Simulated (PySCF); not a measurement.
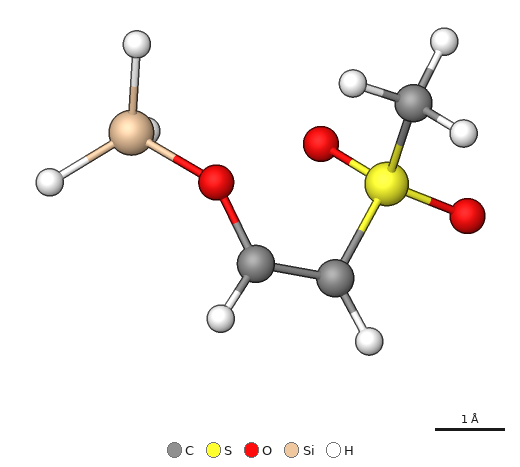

This is the input geometry for a relaxation of C3H8O3SSi. Style: ball-and-stick. Shown face on.

The start comes from GFN2-xTB. Its atoms were then displaced at random by about 0.01 Å.

Method: PBE0-D3(BJ)/def2-SVP geometry optimisation, gas phase (PySCF).

```xyz
16

C    -1.9122    0.6677    0.4352
S    -1.2217   -0.9746    0.3725
O    -0.2723   -1.0974    1.4276
O    -2.2556   -1.9233    0.3392
C    -0.3648   -1.0561   -1.2044
C     0.6863   -0.2626   -1.3788
O     1.0735    0.6438   -0.4882
Si    2.2691    0.7176    0.6380
H    -2.4412    0.8028    1.4018
H    -2.6379    0.7760   -0.3775
H    -1.1362    1.4070    0.3534
H    -0.7109   -1.7689   -1.8962
H     1.2593   -0.2906   -2.2968
H     3.5201    0.7110   -0.0661
H     2.1979   -0.4032    1.5812
H     1.9277    2.0484    1.1698
```

Question: What does the optimiser find from here?

Answer: The energy falls by 0.548 eV in 38 geometry steps. The atom that moves furthest after the best rigid fit is O7 (1.11 Å). Largest moves by element: O 1.11 Å, H 0.84 Å, C 0.38 Å, S 0.22 Å, Si 0.19 Å. Some distances before and after: O3–Si8 3.221 → 2.563 Å, O7–Si8 1.644 → 1.711 Å, Si8–H14 1.436 → 1.494 Å, S2–C5 1.797 → 1.742 Å. Among the angles between lasting bonds that change: O7–Si8–H16 96.9° → 111.8°, O7–Si8–H14 107.3° → 98.9°, C5–C6–O7 123.4° → 131.3°. Among other motions, groups turn about O7–Si8 by about 135°, C6–O7 by about 110°, S2–C5 by about 35°. Cost: 7.2 min on 1 thread of Arm Neoverse V2, with other jobs on the host.

Final geometry:

```xyz
16

C    -2.0055    0.7336    0.4851
S    -1.0966   -0.7943    0.3645
O     0.0289   -0.6915    1.3108
O    -2.0579   -1.8795    0.4969
C    -0.4230   -0.8367   -1.2415
C     0.8598   -0.5481   -1.5503
O     1.8401   -0.0804   -0.8195
Si    2.1811    0.5711    0.7252
H    -2.4412    0.7295    1.4941
H    -2.7983    0.7393   -0.2733
H    -1.3183    1.5799    0.3616
H    -1.0905   -1.2329   -2.0077
H     1.1674   -0.7219   -2.5912
H     3.4616    1.2706    0.4022
H     2.4719   -0.4628    1.7432
H     1.2016    1.6218    1.1108
```

The end point in the same view:

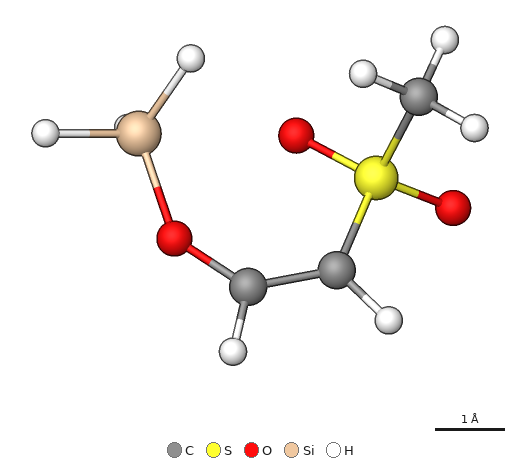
